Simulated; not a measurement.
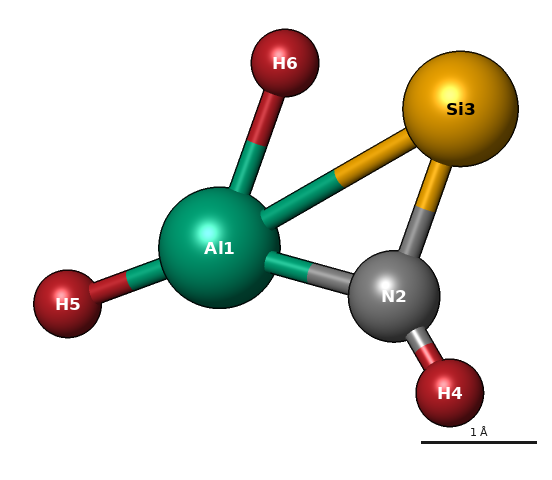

Atoms carry their numbers in the input. Charge +1, singlet. Computed geometry: PBE-D4/def2-SVP optimisation. No frequency run is at hand to confirm it as a minimum.

Give these bond angles: N2–Al1–Si3, N2–Al1–H5, N2–Al1–H6, Si3–Al1–H5, Si3–Al1–H6, H5–Al1–H6, Al1–N2–Si3, Al1–N2–H4, Si3–N2–H4, Al1–Si3–N2.

| angle | degrees |
| --- | --- |
| N2–Al1–Si3 | 41.0 |
| N2–Al1–H5 | 148.1 |
| N2–Al1–H6 | 83.7 |
| Si3–Al1–H5 | 170.9 |
| Si3–Al1–H6 | 42.7 |
| H5–Al1–H6 | 128.2 |
| Al1–N2–Si3 | 96.3 |
| Al1–N2–H4 | 138.5 |
| Si3–N2–H4 | 125.2 |
| Al1–Si3–N2 | 42.7 |

Run time: a run of the calculation behind this (6 atoms in its input) took 25 s of wall time on 2 threads of Arm Neoverse V2. The host was shared, so the time is rough. The program was a development build.
